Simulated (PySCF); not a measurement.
# GaBr: NMR shieldings, spin-spin couplings, relativistic core levels

Wanted: NMR shieldings, spin-spin couplings, relativistic core levels for GaBr (`[Ga][Br]`).

Programs: PySCF 2.14.0, with routines of our own; each step states its level. All values are computed. Atoms count from 0.

### 1 The starting structure

2 atoms, charge 0, multiplicity 1; geometry from: GFN2-xTB.

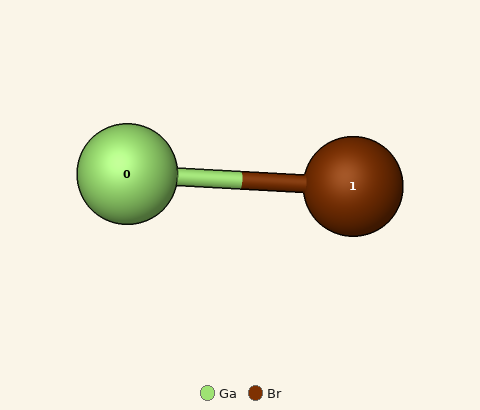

The starting geometry (gallium green, bromine brown); sticks join atoms by distance alone.

### 2 Optimising the geometry at PBE0-D3(BJ)/def2-SVP

The job: settings as JSON, then the geometry in Å.

```
{"job": {"xc": "PBE0", "basis": "def2-SVP", "d3": "d3bj", "grid": 1, "maxiter": 30, "shake": 0.01, "kind": "geom"}, "charge": 0, "multiplicity": 1}
Ga     1.222410    -0.028970     0.001960
Br    -1.204920     0.000150    -0.014090
```

Command:

```sh
OMP_NUM_THREADS=1 python heavy_run.py task.json out
```

The driver reads the jobs from task.json and runs them one after another.

What it wrote:

```text
step   0  E = -4497.96687607  max force = 0.009454
step   1  E = -4497.96693451  max force = 0.009900
step   2  E = -4497.96742862  max force = 0.000662
step   3  E = -4497.96742962  max force = 0.000469
optimisation converged
```

Run time: 4.7 s. Hardware: 1 thread of Arm Neoverse V2, shared host; peak memory 0.29 GiB.

Along the way:

```csv
step,energy from step 0 (eV),largest force component (eV/Å)
0,0.0000,0.4861
1,-0.0016,0.5091
2,-0.0150,0.0340
3,-0.0151,0.0241
```

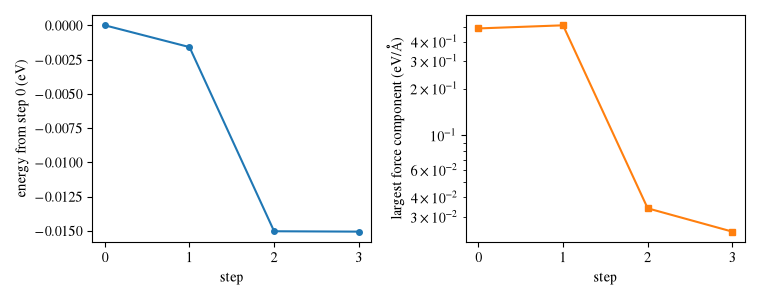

Energy and force, step by step.

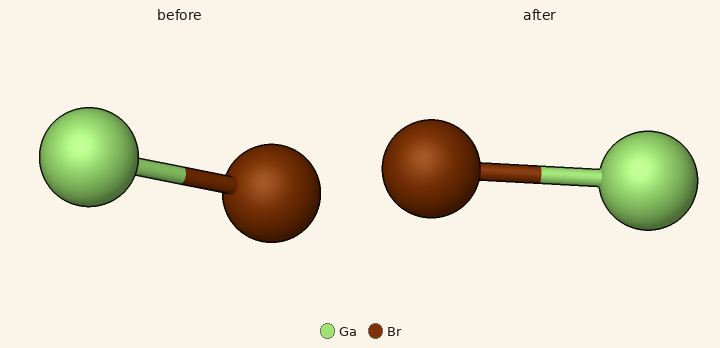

The geometry before (left) and after (right).

The bond:

```csv
bond,before (Å),after (Å),change (Å)
Ga0–Br1,2.428,2.372,-0.055
```

The final coordinates are the input of the step that follows.

```csv
at the end point,value
point group (found at 0.08 Å tolerance),Cinfv
"rotational constants (GHz, main isotopes)","2.441, 2.441"
dipole moment (D),2.23
```

### 3 NMR shieldings: PBE0/pcJ-2 Br:dyall-v3z Ga:dyall-v3z (triple-zeta basis), spin–orbit

The job: settings as JSON, then the geometry in Å.

```
{"job": {"kind": "hnmr", "xc": "PBE0", "basis": {"default": "pcJ-2", "Br": "dyall-v3z", "Ga": "dyall-v3z"}, "rel": "so"}, "charge": 0, "multiplicity": 1}
Ga    -1.063386     0.491925     0.021143
Br     1.081076    -0.520979    -0.033297
```

With the program's defaults for keys left out, this is: PBE0/pcJ-2 Br:dyall-v3z Ga:dyall-v3z GIAO NMR shielding, X2C with spin-orbit coupling, screened-nuclear two-electron part, Gaussian nuclei, gas phase.

What it wrote:

```text
spin-free SCF
coarse grid: 14752 points
cycle   1  E = -4549.7656241765  dE = -1.191e-01  |g| = 5.426e-01  |ddm| = 8.574e-01
cycle   2  E = -4549.6866255421  dE =  7.900e-02  |g| = 9.098e-01  |ddm| = 8.913e-01
cycle   3  E = -4549.8069013669  dE = -1.203e-01  |g| = 7.705e-02  |ddm| = 5.047e-01
cycle   4  E = -4549.8070912444  dE = -1.899e-04  |g| = 4.432e-02  |ddm| = 2.075e-02
cycle   5  E = -4549.8071491013  dE = -5.786e-05  |g| = 7.466e-03  |ddm| = 8.955e-03
cycle   6  E = -4549.8071644860  dE = -1.538e-05  |g| = 1.668e-03  |ddm| = 8.630e-03
cycle   7  E = -4549.8071650282  dE = -5.422e-07  |g| = 3.365e-04  |ddm| = 1.370e-03
final grid: 26368 points
cycle   8  E = -4549.8070240026  dE = -9.791e-07  |g| = 4.614e-03  |ddm| = 1.338e-03
cycle   9  E = -4549.8070239842  dE =  1.838e-08  |g| = 7.975e-04  |ddm| = 3.750e-04
cycle  10  E = -4549.8070239571  dE =  2.712e-08  |g| = 1.092e-03  |ddm| = 4.646e-04
cycle  11  E = -4549.8070240220  dE = -6.487e-08  |g| = 3.289e-05  |ddm| = 2.351e-04
cycle  12  E = -4549.8070240222  dE = -2.374e-10  |g| = 3.772e-06  |ddm| = 2.294e-05
converged SCF energy = -4549.8070240222
two-component SCF
cycle   1  E = -4549.7083630168  dE = -4.550e+03  |FDS-SDF| = 3.103e+01
cycle   2  E = -4549.9220195375  dE = -2.137e-01  |FDS-SDF| = 1.161e-01
cycle   3  E = -4549.9221958285  dE = -1.763e-04  |FDS-SDF| = 4.433e-03
cycle   4  E = -4549.9222034339  dE = -7.605e-06  |FDS-SDF| = 2.255e-03
cycle   5  E = -4549.9222042239  dE = -7.900e-07  |FDS-SDF| = 1.117e-03
cycle   6  E = -4549.9222045714  dE = -3.475e-07  |FDS-SDF| = 4.177e-04
cycle   7  E = -4549.9222046048  dE = -3.336e-08  |FDS-SDF| = 1.097e-04
cycle   8  E = -4549.9222046120  dE = -7.223e-09  |FDS-SDF| = 3.085e-05
converged, E = -4549.9222046120

Field gradients (au) and densities at the nuclei (bohr^-3)
atom        Vxx        Vyy        Vzz        centre      nuclear mean
  0 Ga     1.1159     1.1163    -2.2322      28063.820      27776.451
  1 Br    -0.8064    -0.8068     1.6132      44134.116      43494.596
without picture change
  0 Ga                          -2.2946                     47281.185
  1 Br                           1.6692                     78479.076

Core orbital energies (eV)
atom   shell        mean    spread
  0 Ga 1s       -10275.189   0.000
  0 Ga 2s        -1281.759   0.000
  0 Ga 3s         -156.463   0.000
  0 Ga 2p1/2     -1133.295   0.000
  0 Ga 2p3/2     -1105.699   0.033
  0 Ga 3p1/2      -108.033   0.000
  0 Ga 3p3/2      -104.340   0.100
  0 Ga 3d3/2       -23.246   0.086
  0 Ga 3d5/2       -22.777   0.100
  1 Br 1s       -13364.002   0.000
  1 Br 2s        -1753.292   0.000
  1 Br 3s         -246.278   0.000
  1 Br 4s          -21.457   0.000
  1 Br 2p1/2     -1576.952   0.000
  1 Br 2p3/2     -1529.541   0.014
  1 Br 3p1/2      -184.571   0.000
  1 Br 3p3/2      -177.625   0.047
  1 Br 3d3/2       -70.639   0.056
  1 Br 3d5/2       -69.559   0.074

Shielding tensors (ppm)
atom      isotropic    diamagn.    paramagn.     s11        s22        s33       span
  0 Ga     1735.16     2537.22     -802.06    1163.83    1163.83    2877.81    1713.99
  1 Br     1961.19     2985.14    -1023.96    1213.16    1213.17    3457.23    2244.07
```

Wall time 78 s (1 thread of Arm Neoverse V2, shared host); peak memory 1.1 GiB.

Key values:

```csv
quantity,value
energy from spin-orbit coupling,-0.1152 Eh
```

### 4 Spin-spin couplings: PBE0/pcJ-2 Br:dyall-v3z Ga:dyall-v3z (triple-zeta basis), spin–orbit

The job: settings as JSON, then the geometry in Å.

```
{"job": {"kind": "hj", "xc": "PBE0", "basis": {"default": "pcJ-2", "Br": "dyall-v3z", "Ga": "dyall-v3z"}, "rel": "so", "atoms": [1, 0]}, "charge": 0, "multiplicity": 1}
Ga    -1.063386     0.491925     0.021143
Br     1.081076    -0.520979    -0.033297
```

Method: PBE0/pcJ-2 Br:dyall-v3z Ga:dyall-v3z indirect spin-spin coupling, X2C with spin-orbit coupling, screened-nuclear two-electron part, Gaussian nuclei, gas phase.

What it wrote:

```text
spin-free SCF
coarse grid: 14752 points
cycle   1  E = -4549.7656241765  dE = -1.191e-01  |g| = 5.426e-01  |ddm| = 8.574e-01
cycle   2  E = -4549.6866255421  dE =  7.900e-02  |g| = 9.098e-01  |ddm| = 8.913e-01
cycle   3  E = -4549.8069013669  dE = -1.203e-01  |g| = 7.705e-02  |ddm| = 5.047e-01
cycle   4  E = -4549.8070912444  dE = -1.899e-04  |g| = 4.432e-02  |ddm| = 2.075e-02
cycle   5  E = -4549.8071491013  dE = -5.786e-05  |g| = 7.466e-03  |ddm| = 8.955e-03
cycle   6  E = -4549.8071644860  dE = -1.538e-05  |g| = 1.668e-03  |ddm| = 8.630e-03
cycle   7  E = -4549.8071650282  dE = -5.422e-07  |g| = 3.365e-04  |ddm| = 1.370e-03
final grid: 26368 points
cycle   8  E = -4549.8070240026  dE = -9.791e-07  |g| = 4.614e-03  |ddm| = 1.338e-03
cycle   9  E = -4549.8070239842  dE =  1.838e-08  |g| = 7.975e-04  |ddm| = 3.750e-04
cycle  10  E = -4549.8070239571  dE =  2.712e-08  |g| = 1.092e-03  |ddm| = 4.646e-04
cycle  11  E = -4549.8070240220  dE = -6.487e-08  |g| = 3.289e-05  |ddm| = 2.351e-04
cycle  12  E = -4549.8070240222  dE = -2.374e-10  |g| = 3.772e-06  |ddm| = 2.294e-05
converged SCF energy = -4549.8070240222
two-component SCF
cycle   1  E = -4549.7083630168  dE = -4.550e+03  |FDS-SDF| = 3.103e+01
cycle   2  E = -4549.9220195375  dE = -2.137e-01  |FDS-SDF| = 1.161e-01
cycle   3  E = -4549.9221958285  dE = -1.763e-04  |FDS-SDF| = 4.433e-03
cycle   4  E = -4549.9222034339  dE = -7.605e-06  |FDS-SDF| = 2.255e-03
cycle   5  E = -4549.9222042239  dE = -7.900e-07  |FDS-SDF| = 1.117e-03
cycle   6  E = -4549.9222045714  dE = -3.475e-07  |FDS-SDF| = 4.177e-04
cycle   7  E = -4549.9222046048  dE = -3.336e-08  |FDS-SDF| = 1.097e-04
cycle   8  E = -4549.9222046120  dE = -7.223e-09  |FDS-SDF| = 3.085e-05
converged, E = -4549.9222046120

Indirect spin-spin couplings
  i        j     bonds      J/Hz   K/1e19 T2/J   anisotropy/Hz
  1  79Br   0  69Ga   1     -765.37    -1053.02       594.6
```

Wall time 1.7 min (1 thread of Arm Neoverse V2, shared host); peak memory 0.8 GiB.

In short:

```csv
quantity,value
energy from spin-orbit coupling,-0.1152 Eh
```

### 5 Relativistic core levels: PBE0/pcJ-2 Br:dyall-v3z Ga:dyall-v3z (triple-zeta basis), spin–orbit

The job: settings as JSON, then the geometry in Å.

```
{"job": {"kind": "hxps", "xc": "PBE0", "basis": {"default": "pcJ-2", "Br": "dyall-v3z", "Ga": "dyall-v3z"}, "rel": "so", "holes": [[1, "3d"], [0, "2p"]]}, "charge": 0, "multiplicity": 1}
Ga    -1.063386     0.491925     0.021143
Br     1.081076    -0.520979    -0.033297
```

Level: PBE0/pcJ-2 Br:dyall-v3z Ga:dyall-v3z core ionisation, delta-SCF with one localised hole, X2C with spin-orbit coupling, screened-nuclear two-electron part, Gaussian nuclei, gas phase.

What it wrote:

```text
spin-free SCF
coarse grid: 14752 points
cycle   1  E = -4549.7656241765  dE = -1.191e-01  |g| = 5.426e-01  |ddm| = 8.574e-01
cycle   2  E = -4549.6866255421  dE =  7.900e-02  |g| = 9.098e-01  |ddm| = 8.913e-01
cycle   3  E = -4549.8069013669  dE = -1.203e-01  |g| = 7.705e-02  |ddm| = 5.047e-01
cycle   4  E = -4549.8070912444  dE = -1.899e-04  |g| = 4.432e-02  |ddm| = 2.075e-02
cycle   5  E = -4549.8071491013  dE = -5.786e-05  |g| = 7.466e-03  |ddm| = 8.955e-03
cycle   6  E = -4549.8071644860  dE = -1.538e-05  |g| = 1.668e-03  |ddm| = 8.630e-03
cycle   7  E = -4549.8071650282  dE = -5.422e-07  |g| = 3.365e-04  |ddm| = 1.370e-03
final grid: 26368 points
cycle   8  E = -4549.8070240026  dE = -9.791e-07  |g| = 4.614e-03  |ddm| = 1.338e-03
cycle   9  E = -4549.8070239842  dE =  1.838e-08  |g| = 7.975e-04  |ddm| = 3.750e-04
cycle  10  E = -4549.8070239571  dE =  2.712e-08  |g| = 1.092e-03  |ddm| = 4.646e-04
cycle  11  E = -4549.8070240220  dE = -6.487e-08  |g| = 3.289e-05  |ddm| = 2.351e-04
cycle  12  E = -4549.8070240222  dE = -2.374e-10  |g| = 3.772e-06  |ddm| = 2.294e-05
converged SCF energy = -4549.8070240222
two-component SCF
cycle   1  E = -4549.7083630168  dE = -4.550e+03  |FDS-SDF| = 3.103e+01
cycle   2  E = -4549.9220195375  dE = -2.137e-01  |FDS-SDF| = 1.161e-01
cycle   3  E = -4549.9221958285  dE = -1.763e-04  |FDS-SDF| = 4.433e-03
cycle   4  E = -4549.9222034339  dE = -7.605e-06  |FDS-SDF| = 2.255e-03
cycle   5  E = -4549.9222042239  dE = -7.900e-07  |FDS-SDF| = 1.117e-03
cycle   6  E = -4549.9222045714  dE = -3.475e-07  |FDS-SDF| = 4.177e-04
cycle   7  E = -4549.9222046048  dE = -3.336e-08  |FDS-SDF| = 1.097e-04
cycle   8  E = -4549.9222046120  dE = -7.223e-09  |FDS-SDF| = 3.085e-05
converged, E = -4549.9222046120

Field gradients (au) and densities at the nuclei (bohr^-3)
atom        Vxx        Vyy        Vzz        centre      nuclear mean
  0 Ga     1.1159     1.1163    -2.2322      28063.820      27776.451
  1 Br    -0.8064    -0.8068     1.6132      44134.116      43494.596
without picture change
  0 Ga                          -2.2946                     47281.185
  1 Br                           1.6692                     78479.076

Core orbital energies (eV)
atom   shell        mean    spread
  0 Ga 1s       -10275.189   0.000
  0 Ga 2s        -1281.759   0.000
  0 Ga 3s         -156.463   0.000
  0 Ga 2p1/2     -1133.295   0.000
  0 Ga 2p3/2     -1105.699   0.033
  0 Ga 3p1/2      -108.033   0.000
  0 Ga 3p3/2      -104.340   0.100
  0 Ga 3d3/2       -23.246   0.086
  0 Ga 3d5/2       -22.777   0.100
  1 Br 1s       -13364.002   0.000
  1 Br 2s        -1753.292   0.000
  1 Br 3s         -246.278   0.000
  1 Br 4s          -21.457   0.000
  1 Br 2p1/2     -1576.952   0.000
  1 Br 2p3/2     -1529.541   0.014
  1 Br 3p1/2      -184.571   0.000
  1 Br 3p3/2      -177.625   0.047
  1 Br 3d3/2       -70.639   0.056
  1 Br 3d5/2       -69.559   0.074

hole in 3d5/2 of atom 1
cycle   1  E = -4546.7932609186  dE = -4.547e+03  |FDS-SDF| = 2.210e+00
cycle   2  E = -4546.9154082361  dE = -1.221e-01  |FDS-SDF| = 2.230e+00
cycle   3  E = -4547.1723614549  dE = -2.570e-01  |FDS-SDF| = 1.414e-01
cycle   4  E = -4547.1750305409  dE = -2.669e-03  |FDS-SDF| = 6.071e-02
cycle   5  E = -4547.1752357253  dE = -2.052e-04  |FDS-SDF| = 1.915e-02
cycle   6  E = -4547.1752630359  dE = -2.731e-05  |FDS-SDF| = 2.782e-03
cycle   7  E = -4547.1752641024  dE = -1.067e-06  |FDS-SDF| = 4.459e-04
cycle   8  E = -4547.1752641439  dE = -4.144e-08  |FDS-SDF| = 1.236e-04
converged, E = -4547.1752641439
hole in 2p3/2 of atom 0
cycle   1  E = -4507.6234781616  dE = -4.508e+03  |FDS-SDF| = 6.295e+00
cycle   2  E = -4506.6206765235  dE =  1.003e+00  |FDS-SDF| = 6.131e+00
cycle   3  E = -4508.4816369614  dE = -1.861e+00  |FDS-SDF| = 1.092e+00
cycle   4  E = -4508.6052617628  dE = -1.236e-01  |FDS-SDF| = 6.865e-01
cycle   5  E = -4508.7007570188  dE = -9.550e-02  |FDS-SDF| = 8.009e-02
cycle   6  E = -4508.7014761065  dE = -7.191e-04  |FDS-SDF| = 1.185e-02
cycle   7  E = -4508.7015349478  dE = -5.884e-05  |FDS-SDF| = 1.095e-02
cycle   8  E = -4508.7015796758  dE = -4.473e-05  |FDS-SDF| = 1.905e-03
cycle   9  E = -4508.7015815360  dE = -1.860e-06  |FDS-SDF| = 4.947e-04
cycle  10  E = -4508.7015816415  dE = -1.055e-07  |FDS-SDF| = 1.417e-04
cycle  11  E = -4508.7015816469  dE = -5.462e-09  |FDS-SDF| = 3.678e-05
converged, E = -4508.7015816469

Core binding energies (eV)
atom   line    delta-SCF   -orbital   splitting
  1 Br 3d5/2      74.728      69.56      1.08
  0 Ga 2p3/2    1121.678    1105.70    27.596
```

Wall time 68 s (1 thread of Arm Neoverse V2, shared host); peak memory 1 GiB.

In short:

```csv
quantity,value
energy from spin-orbit coupling,-0.1152 Eh
```

### 6 Summary of results

```
                                                                                                      quantity                                        value
                                                                                                   point group                                        Cinfv
                                                                          rotational constants (main isotopes)                               2.44, 2.44 GHz
energy from spin-orbit coupling (step 3, PBE0/pcJ-2 Br:dyall-v3z Ga:dyall-v3z (triple-zeta basis), spin–orbit)                                   -0.1152 Eh
                     shieldings (step 3, PBE0/pcJ-2 Br:dyall-v3z Ga:dyall-v3z (triple-zeta basis), spin–orbit)                   Ga0 1735.2, Br1 1961.2 ppm
energy from spin-orbit coupling (step 4, PBE0/pcJ-2 Br:dyall-v3z Ga:dyall-v3z (triple-zeta basis), spin–orbit)                                   -0.1152 Eh
       largest reduced coupling (step 4, PBE0/pcJ-2 Br:dyall-v3z Ga:dyall-v3z (triple-zeta basis), spin–orbit)  Br1–Ga0: J = -765.4 Hz, K = -1053·10¹⁹ T²/J
       Br1 3d5/2 binding energy (step 5, PBE0/pcJ-2 Br:dyall-v3z Ga:dyall-v3z (triple-zeta basis), spin–orbit)                       74.7 eV, 3d3/2 75.8 eV
       Ga0 2p3/2 binding energy (step 5, PBE0/pcJ-2 Br:dyall-v3z Ga:dyall-v3z (triple-zeta basis), spin–orbit)                   1121.7 eV, 2p1/2 1149.3 eV
energy from spin-orbit coupling (step 5, PBE0/pcJ-2 Br:dyall-v3z Ga:dyall-v3z (triple-zeta basis), spin–orbit)                                   -0.1152 Eh
```

Relaxing lowered the energy by 0.015 eV in 3 steps; the close pair that moved most is Ga0–Br1, from 2.428 to 2.372 Å. In step 3, Br1 has the widest tensor, 2244 ppm.
